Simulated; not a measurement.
CoF3H6O3

The calculation's input:

```
crystal:
  periodic: [false, false, false]
  atoms:
    - {symbol: Co, position_ang: [0.157337, 0.091049, 0.041206]}
    - {symbol: F, position_ang: [0.228728, 0.519683, 1.790250]}
    - {symbol: F, position_ang: [-0.143706, -0.416448, -1.713681]}
    - {symbol: F, position_ang: [1.933237, 0.056574, -0.105287]}
    - {symbol: O, position_ang: [-1.805818, 0.107324, 0.035687]}
    - {symbol: H, position_ang: [-2.145414, -0.606695, 0.597389]}
    - {symbol: H, position_ang: [-1.829144, -0.214618, -0.894155]}
    - {symbol: O, position_ang: [0.303613, 1.998918, -0.128143]}
    - {symbol: H, position_ang: [1.257771, 1.994351, -0.352239]}
    - {symbol: H, position_ang: [0.307761, 2.037042, 0.865725]}
    - {symbol: O, position_ang: [0.268081, -1.834804, 0.214353]}
    - {symbol: H, position_ang: [1.223815, -1.853894, 0.426660]}
    - {symbol: H, position_ang: [0.243738, -1.878484, -0.777764]}
basis:
  gaussian: {orbitals: def2-TZVP, initial_orbitals: start.molden}
hamiltonian: {xc: pbe0, dispersion: d4}
scf: {omitted_lower_state_checks: [starts]}
output: {forces: true, orbitals: {seedname: orbitals}}
```

Command:

```sh
dft run in.yaml --threads 4 --pin off --events-out ev --progress --plain --max-ram 8704MiB
```

Geometry: r2SCAN-D4/def2-SVP; not at a stationary point (largest force 0.5 eV/Å).

The calculation used an electronic-structure code, RKS PBE0-D4/def2-TZVP.

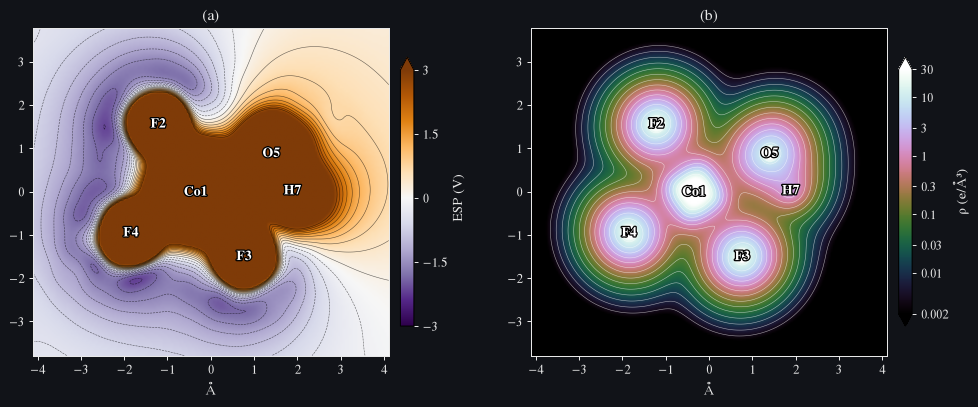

Figure 1. (a) electrostatic potential; (b) total electron density on the plane of atoms F2, Co1 and F4.

**Read the bonding off the picture.**

- Atoms in the plane: Co, F, O and H.
- Co–F (1.78 Å): the density is about 0.81 e/Å³ at the midpoint.
- O–H (0.98 Å): the density is about 3.7 e/Å³ at the midpoint.
- Co–F (1.85 Å): the density is about 0.67 e/Å³ at the midpoint.
- Co–O (1.96 Å): ρ at the midpoint is about 0.53 e/Å³.
- In this plane, outside the dense part of the molecule, the potential is most negative (−2.2 V) near F4.

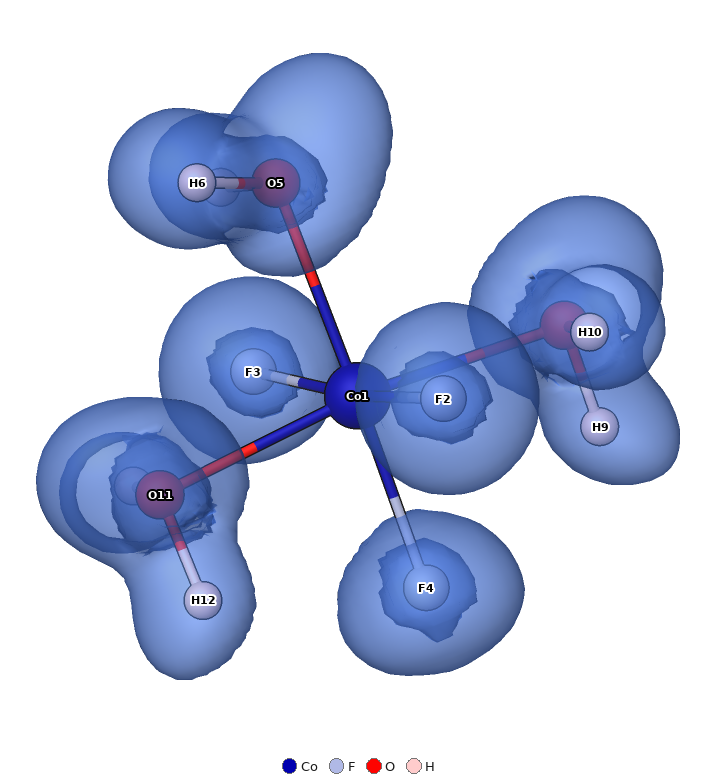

Figure 2. Isosurface of the electron localisation function at 0.75 (blue), seen at a tilt. Only the valence region is drawn (cores and ρ < 0.01 e/Å³ removed).

**What do the ELF domains correspond to?**

At this value the surface marks out three regions wrapped around F (the valence shell of each) and three joined regions spread over several atoms (H, O), in which their bonds and any lone pairs are merged.


Co–F (1.78 Å): the ELF peaks at about 0.85 in the valence shell of F, 0.6 Å from its nucleus, and is about 0.15 at the midpoint. Co–O (1.92 Å): the ELF peaks at about 0.90 in the valence shell of O, 0.6 Å from its nucleus, and is about 0.20 at the midpoint.

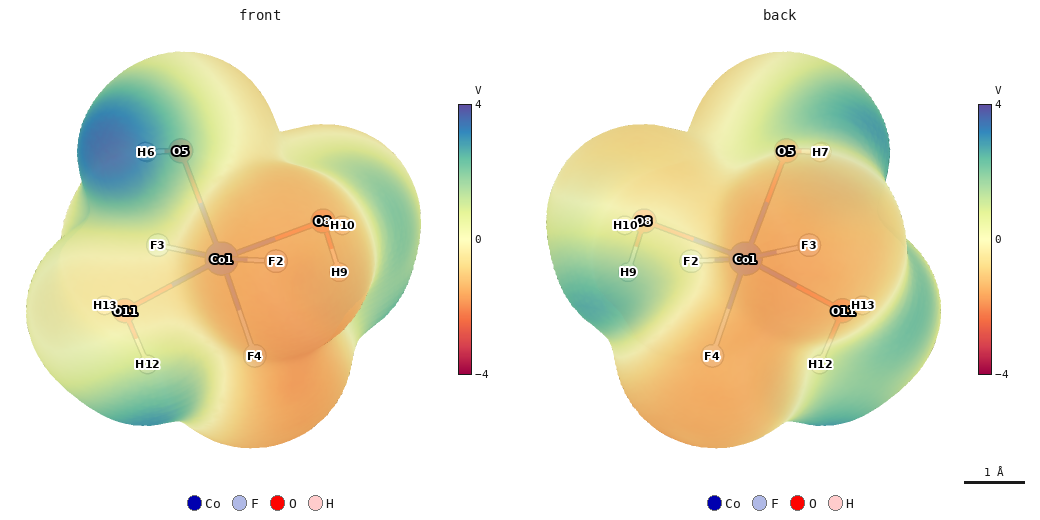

Figure 3. The electrostatic potential painted on the density surface at 0.002 e/bohr³, seen from the front and from behind; red is negative and blue positive.

**Which sites attract a positive test charge, and which a negative one?**

A positive charge is drawn to the negative regions and a negative charge to the positive ones. The most negative region (about −1.8 V) lies over F2 and F4, the most positive (about +3.5 V) over H6.

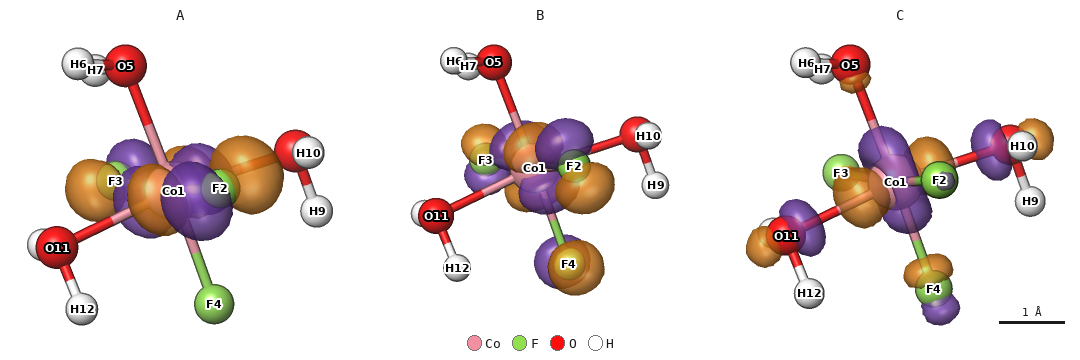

Figure 4. Three frontier orbitals at ±0.2 Å⁻³ᐟ² (orange and purple are the two phases), in no order.

**Order the three orbitals by energy and name them.**

A is the HOMO−1 (−8.93 eV). By Hirshfeld shares it lies mainly on Co1 (about 50 %), F2 (about 30 %) and F3 (about 15 %). B is the HOMO (−8.53 eV). It lies mainly on Co1 (about 60 %), F2 (about 20 %), F4 (about 15 %) and F3 (about 5 %). C is the LUMO (−2.80 eV). By Hirshfeld shares it lies mainly on Co1 (about 70 %), O8 (about 10 %) and O11 (about 10 %).

**What is the HOMO–LUMO gap?**

5.73 eV between the orbital energies.

The PBE0-D4/def2-TZVP single point behind this (13 atoms in its input) took 9.5 s on 4 threads of Intel Xeon Platinum 8488C. The host was shared with other jobs. The program was a development build.
